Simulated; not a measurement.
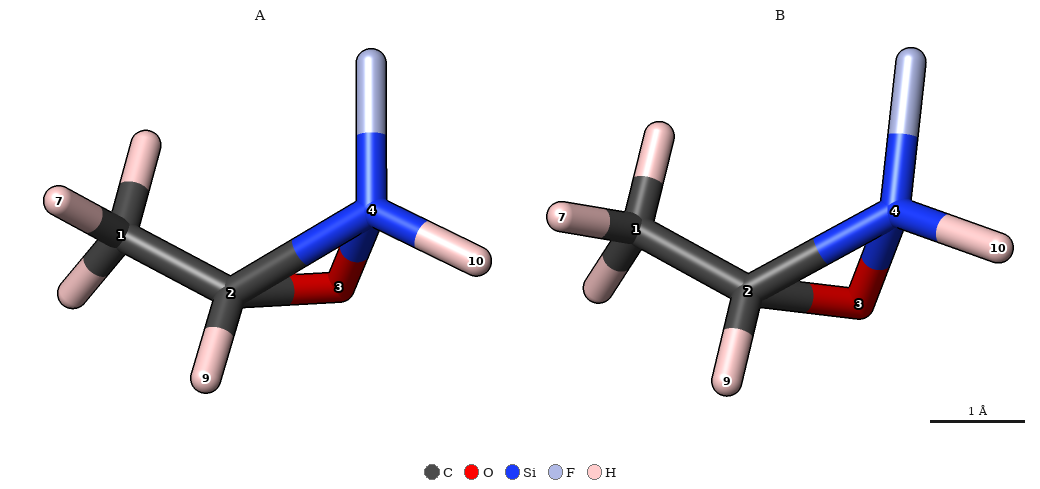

Two geometries of C2H5FOSi (coarse preliminary run), drawn at one scale. One is the start of a relaxation, the other its converged end. The picture is a stick view, seen at a tilt.

Computed with RKS PBE-D4/def2-SVP. Settings: force threshold 0.03 eV/Å; at most 200 steps.

> Which geometry has the lower energy?

Structure B is the relaxed one. The start comes from a force field. An H atom moves most after the best rigid fit: 0.25 Å. Largest moves by element: H 0.25 Å, F 0.21 Å, O 0.18 Å, Si 0.17 Å, C 0.10 Å. Near-neighbour distances that change, for instance: C–O 1.433 → 1.518 Å, H–Si 1.406 → 1.488 Å, C–H 1.039 → 1.111 Å, C–C 1.440 → 1.508 Å. Bond angles that change, for instance: O–Si–F 103.2° → 117.0°, F–Si–H 120.3° → 107.4°, O–C–H 121.9° → 110.8°. The energy falls by 15.6 kcal/mol in 6 accepted moves (7 points after the start). Largest force component: 3.8 eV/Å at the start, 0.026 eV/Å at the end. The line search rejected the trial step at point 4 of the run, counted from 0.

Cost: the run behind this (10 atoms in its input) needed 9 s (wall time) on 4 threads of Arm Neoverse V1. Command: `dft run in.yaml --threads 4 --pin off --events-out ev --progress --plain --max-ram 10444MiB`. The host was shared with other jobs. The program was a development build.
